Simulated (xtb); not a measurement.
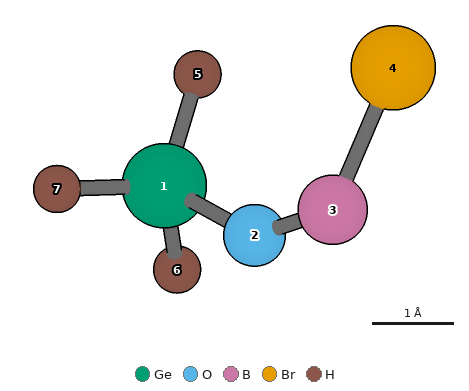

Fig. 1: The input geometry (ball-and-stick view, seen at a tilt; atoms are numbered from 1 in the order of the input). Sticks mark near contacts.

**Run report: GeBH3BrO, geometry relaxation (part 1 of 5)**

GeBH3BrO, multiplicity 2, SMILES [GeH3][O][B]Br, computed with GFN1-xTB (xtb 6.7.1).

The geometry comes from this level: GFN2-xTB.

### Output
```
* xtb version 6.7.1
   ID    Z sym.   atoms
    1   32 Ge     1
    2    8 O      2
    3    5 B      3
    4   35 Br     4
    5    1 H      5-7

           -------------------------------------------------
          |                Calculation Setup                |
           -------------------------------------------------

          program call               : xtb -I input.inp --ohess vtight --gfn1 -- start.xyz
          coordinate file            : start.xyz
          omp threads                :                     1

########################################################################
[WARNING] Please study the warnings concerning your input carefully
-1- prog_main_parseArguments: The use of '--gfn1' is discouraged, please use '--gfn 1' next time
########################################################################

           -------------------------------------------------
          |                 G F N 1 - x T B                 |
           -------------------------------------------------

      * Hamiltonian:
        H0-scaling (s, p, d)           1.850000    2.250000    2.000000
        zeta-weighting                 0.000000
      * Dispersion:
        s8                             2.400000
        a1                             0.630000
        a2                             5.000000
        s9                             0.000000
      * Repulsion:
        kExp                           1.500000
        rExp                           1.000000
      * Coulomb:
        alpha                          2.000000
        third order                    atomic
        anisotropic                    false
      * Halogen bond correction:
        rad-scale                      1.300000
        damping                        0.440000

          ...................................................
          :                      SETUP                      :
          :.................................................:
          :  # basis functions                  34          :
          :  # atomic orbitals                  32          :
          :  # shells                           16          :
          :  # electrons                        23          :
          :  # halogen bonds                     1          :
          :  max. iterations                   250          :
          :  Hamiltonian                  GFN1-xTB          :
          :  restarted?                      false          :
          :  GBSA solvation                  false          :
          :  PC potential                    false          :
          :  electronic temp.          300.0000000     K    :
          :  accuracy                    1.0000000          :
          :  -> integral cutoff          0.2500000E+02      :
          :  -> integral neglect         0.1000000E-07      :
          :  -> SCF convergence          0.1000000E-05 Eh   :
          :  -> wf. convergence          0.2000000E-04 e    :
          :  Broyden damping             0.4000000          :
          :  net charge                          0          :
          :  unpaired electrons                  1          :
          ...................................................

 iter      E             dE          RMSdq      gap      omega  full diag
   1    -13.2774670 -0.132775E+02  0.616E+00    2.22       0.0  T
   2    -13.3008925 -0.234254E-01  0.370E+00    0.75       1.0  T
   3    -13.2777374  0.231551E-01  0.244E+00    2.71       1.0  T
   4    -13.3591887 -0.814513E-01  0.523E-01    2.39       1.0  T
   5    -13.3595611 -0.372454E-03  0.213E-01    2.14       1.0  T
   6    -13.3600614 -0.500274E-03  0.115E-01    2.28       1.0  T
   7    -13.3601717 -0.110245E-03  0.341E-02    2.27       1.1  T
   8    -13.3601829 -0.112198E-04  0.603E-03    2.24       6.3  T
   9    -13.3601823  0.540643E-06  0.755E-03    2.25       5.0  T
  10    -13.3601832 -0.895916E-06  0.309E-04    2.24     122.3  T
  11    -13.3601832 -0.134088E-08  0.135E-04    2.25     279.9  T
  12    -13.3601832 -0.301688E-09  0.204E-05    2.24    1853.9  T

   *** convergence criteria satisfied after 12 iterations ***

         #    Occupation            Energy/Eh            Energy/eV
      -------------------------------------------------------------
         1        2.0000           -0.7727988             -21.0289
       ...           ...                  ...                  ...
         6        2.0000           -0.5494187             -14.9504
         7        2.0000           -0.4899286             -13.3316
         8        2.0000           -0.4761655             -12.9571
         9        2.0000           -0.4733062             -12.8793
        10        2.0000           -0.4304819             -11.7140
        11        2.0000           -0.4272530             -11.6261
        12        1.0000           -0.3133135              -8.5257 (HOMO)
        13                         -0.2308158              -6.2808 (LUMO)
        14                         -0.2255280              -6.1369
        15                         -0.2073899              -5.6434
        16                         -0.2019509              -5.4954
        17                         -0.1695376              -4.6134
       ...                                ...                  ...
        32                          0.7178617              19.5340
      -------------------------------------------------------------
                  HL-Gap            0.0824977 Eh            2.2449 eV
             Fermi-level           -0.3211739 Eh           -8.7396 eV

 SCC (total)                   0 d,  0 h,  0 min,  0.008 sec
 SCC setup                      ...        0 min,  0.000 sec (  1.041%)
 Dispersion                     ...        0 min,  0.000 sec (  0.381%)
 classical contributions        ...        0 min,  0.000 sec (  0.207%)
 integral evaluation            ...        0 min,  0.002 sec ( 27.025%)
 iterations                     ...        0 min,  0.003 sec ( 31.444%)
 molecular gradient             ...        0 min,  0.003 sec ( 38.410%)
 printout                       ...        0 min,  0.000 sec (  1.365%)

         :::::::::::::::::::::::::::::::::::::::::::::::::::::
         ::                     SUMMARY                     ::
         :::::::::::::::::::::::::::::::::::::::::::::::::::::
         :: total energy             -13.284357691576 Eh    ::
         :: gradient norm              0.049086317356 Eh/a0 ::
         :: HOMO-LUMO gap              2.244876132214 eV    ::
         ::.................................................::
         :: SCC energy               -13.360183230284 Eh    ::
         :: -> electrostatic           0.051994772499 Eh    ::
         :: repulsion energy           0.078160306961 Eh    ::
         :: dispersion energy         -0.002334768249 Eh    ::
         :: halogen bond corr.        -0.000000000004 Eh    ::
         :: add. restraining           0.000000000000 Eh    ::
         :: total charge              -0.000000000000 e     ::
         :::::::::::::::::::::::::::::::::::::::::::::::::::::

      -----------------------------------------------------------
     |                   =====================                   |
     |                        A N C O P T                        |
     |                   =====================                   |
     |               Approximate Normal Coordinate               |
     |                Rational Function Optimizer                |
      -----------------------------------------------------------
      -----------------------------------------------------------
     |                   =====================                   |
     |                        A N C O P T                        |
     |                   =====================                   |
     |               Approximate Normal Coordinate               |
     |                Rational Function Optimizer                |
      -----------------------------------------------------------

          ...................................................
          :                      SETUP                      :
          :.................................................:
          :   optimization level         verytight          :
          :   max. optcycles                   200          :
          :   ANC micro-cycles                  20          :
          :   degrees of freedom                15          :
          :.................................................:
          :   RF solver                   davidson          :
          :   write xtbopt.log                true          :
          :   linear?                        false          :
          :   energy convergence         0.1000000E-06 Eh   :
          :   grad. convergence          0.2000000E-03 Eh/α :
          :   maxmium RF displ.          1.0000000          :
          :   Hlow (freq-cutoff)         0.1000000E-01      :
          :   Hmax (freq-cutoff)         5.0000000          :
          :   S6 in model hess.         20.0000000          :
          ...................................................

generating ANC from exact Hessian ...
Using Lindh-Hessian (1995)
 Shifting diagonal of input Hessian by    8.7801756264225053E-003
 Lowest  eigenvalues of input Hessian
    0.000000    0.000000    0.000000    0.000000    0.000000    0.000000
    0.010000    0.016804    0.022608    0.023590    0.028733    0.031532
    0.037663    0.090087    0.181996    0.231274    0.460177    0.539073
 Highest eigenvalues
    0.231274    0.460177    0.539073    0.547063    0.740308    1.771088

........................................................................
.............................. CYCLE    1 ..............................
........................................................................

 iter      E             dE          RMSdq      gap      omega  full diag
   1    -13.3601832 -0.133602E+02  0.452E-06    2.24       0.0  T
   2    -13.3601832 -0.675016E-13  0.350E-06    2.24   10803.4  T
   3    -13.3601832 -0.330402E-12  0.921E-07    2.24   41048.6  T
     SCC iter.                  ...        0 min,  0.001 sec
     gradient                   ...        0 min,  0.005 sec
 * total energy  :   -13.2843577 Eh     change       -0.6428635E-11 Eh
   gradient norm :     0.0490863 Eh/α   predicted     0.0000000E+00 (-100.00%)
   displ. norm   :     0.1921085 α      lambda       -0.5867288E-02
   maximum displ.:     0.1164163 α      in ANC's #6, #11, #2, ...

........................................................................
.............................. CYCLE    2 ..............................
........................................................................

 iter      E             dE          RMSdq      gap      omega  full diag
   1    -13.3557502 -0.133558E+02  0.235E-01    2.57       0.0  T
   2    -13.3557984 -0.481689E-04  0.127E-01    2.57       1.0  T
   3    -13.3558254 -0.269718E-04  0.979E-02    2.59       1.0  T
   4    -13.3558729 -0.475040E-04  0.133E-02    2.57       2.8  T
   5    -13.3558769 -0.398521E-05  0.230E-03    2.58      16.4  T
   6    -13.3558769 -0.215853E-07  0.651E-04    2.58      58.0  T
   7    -13.3558769 -0.158629E-08  0.121E-04    2.58     313.2  T
   8    -13.3558769 -0.886367E-10  0.174E-05    2.58    2177.3  T
     SCC iter.                  ...        0 min,  0.002 sec
     gradient                   ...        0 min,  0.005 sec
 * total energy  :   -13.2879083 Eh     change       -0.3550617E-02 Eh
   gradient norm :     0.0127981 Eh/α   predicted    -0.3041914E-02 ( -14.33%)
   displ. norm   :     0.1881404 α      lambda       -0.1000544E-02
   maximum displ.:     0.1774464 α      in ANC's #2, #11, #7, ...

........................................................................
.............................. CYCLE    3 ..............................
........................................................................

 iter      E             dE          RMSdq      gap      omega  full diag
   1    -13.3547251 -0.133547E+02  0.955E-02    2.74       0.0  T
   2    -13.3547345 -0.939879E-05  0.473E-02    2.78       1.0  T
   3    -13.3547335  0.956129E-06  0.355E-02    2.75       1.1  T
   4    -13.3547409 -0.735463E-05  0.606E-03    2.76       6.2  T
   5    -13.3547413 -0.394501E-06  0.151E-03    2.76      25.0  T
   6    -13.3547413 -0.323631E-07  0.716E-04    2.76      52.8  T
   7    -13.3547413 -0.935098E-08  0.214E-05    2.76    1769.0  T
   8    -13.3547413 -0.703437E-12  0.339E-06    2.76   11141.3  T
     SCC iter.                  ...        0 min,  0.001 sec
     gradient                   ...        0 min,  0.003 sec
 * total energy  :   -13.2885605 Eh     change       -0.6521781E-03 Eh
   gradient norm :     0.0081902 Eh/α   predicted    -0.5179775E-03 ( -20.58%)
   displ. norm   :     0.1646284 α      lambda       -0.3450115E-03
   maximum displ.:     0.1556872 α      in ANC's #2, #7, #1, ...

........................................................................
.............................. CYCLE    4 ..............................
........................................................................

 iter      E             dE          RMSdq      gap      omega  full diag
   1    -13.3545966 -0.133546E+02  0.434E-02    2.84       0.0  T
   2    -13.3546014 -0.486281E-05  0.256E-02    2.88       1.5  T
   3    -13.3546099 -0.852436E-05  0.153E-02    2.86       2.5  T
   4    -13.3546109 -0.950447E-06  0.623E-03    2.87       6.1  T
   5    -13.3546114 -0.482077E-06  0.396E-04    2.86      95.5  T
   6    -13.3546114 -0.203702E-08  0.124E-04    2.86     305.0  T
   7    -13.3546114 -0.633307E-10  0.919E-06    2.86    4114.7  T
     SCC iter.                  ...        0 min,  0.001 sec
     gradient                   ...        0 min,  0.004 sec
 * total energy  :   -13.2888062 Eh     change       -0.2457378E-03 Eh
   gradient norm :     0.0083809 Eh/α   predicted    -0.1771824E-03 ( -27.90%)
   displ. norm   :     0.1694961 α      lambda       -0.2833986E-03
   maximum displ.:     0.1537687 α      in ANC's #2, #1, #9, ...

........................................................................
.............................. CYCLE    5 ..............................
........................................................................

 iter      E             dE          RMSdq      gap      omega  full diag
   1    -13.3551428 -0.133551E+02  0.307E-02    2.90       0.0  T
   2    -13.3551456 -0.276356E-05  0.243E-02    2.95       1.6  T
   3    -13.3551604 -0.147378E-04  0.604E-03    2.92       6.3  T
   4    -13.3551605 -0.127561E-06  0.382E-03    2.92       9.9  T
   5    -13.3551606 -0.998066E-07  0.411E-04    2.92      91.9  T
   6    -13.3551606 -0.625981E-09  0.354E-05    2.92    1068.0  T
   7    -13.3551606 -0.992273E-11  0.702E-06    2.92    5386.0  T
     SCC iter.                  ...        0 min,  0.001 sec
     gradient                   ...        0 min,  0.003 sec
 * total energy  :   -13.2890011 Eh     change       -0.1948403E-03 Eh
   gradient norm :     0.0070840 Eh/α   predicted    -0.1457711E-03 ( -25.18%)
   displ. norm   :     0.1058514 α      lambda       -0.1839688E-03
   maximum displ.:     0.0792563 α      in ANC's #2, #1, #9, ...

........................................................................
.............................. CYCLE    6 ..............................
........................................................................

 iter      E             dE          RMSdq      gap      omega  full diag
   1    -13.3559999 -0.133560E+02  0.333E-02    2.90       0.0  T
   2    -13.3559992  0.755636E-06  0.258E-02    2.94       1.5  T
   3    -13.3560104 -0.112194E-04  0.125E-02    2.91       3.0  T
   4    -13.3560110 -0.593814E-06  0.101E-03    2.92      37.4  T
   5    -13.3560110 -0.158342E-07  0.385E-04    2.92      98.2  T
   6    -13.3560110 -0.196741E-08  0.494E-05    2.92     765.3  T
   7    -13.3560110 -0.252882E-10  0.523E-06    2.92    7227.0  T
     SCC iter.                  ...        0 min,  0.002 sec
     gradient                   ...        0 min,  0.004 sec
 * total energy  :   -13.2891272 Eh     change       -0.1261168E-03 Eh
   gradient norm :     0.0048002 Eh/α   predicted    -0.9301376E-04 ( -26.25%)
   displ. norm   :     0.0725502 α      lambda       -0.9816196E-04
   maximum displ.:     0.0629444 α      in ANC's #1, #2, #11, ...

........................................................................
.............................. CYCLE    7 ..............................
........................................................................
```

The xtb run behind this (7 atoms in its input) needed 0.58 s (wall time) on one thread of Intel Xeon Platinum 8488C (Sapphire Rapids). Command: `xtb -I input.inp --ohess vtight --gfn1 -- start.xyz > out.txt 2> xtb.err`. The host was shared with other jobs, which can slow a run.
